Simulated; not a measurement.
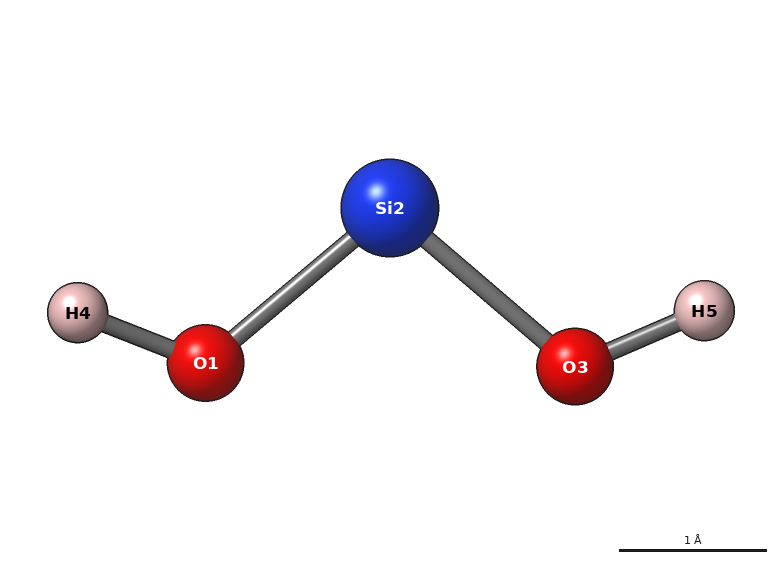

(Drawn from a calculation with the program.)

Numbered structure. Geometry: moved along internal coordinates away from the minimum.

What are the angles Si2–O1–H4, O1–Si2–O3, Si2–O3–H5?

```json
{"angle": "Si2–O1–H4", "degrees": "117.5"}
{"angle": "O1–Si2–O3", "degrees": "99.4"}
{"angle": "Si2–O3–H5", "degrees": "116.1"}
```

The run behind this (5 atoms in its input) needed 0.95 s (wall time) on 2 threads (processor not recorded). The program was a development build.
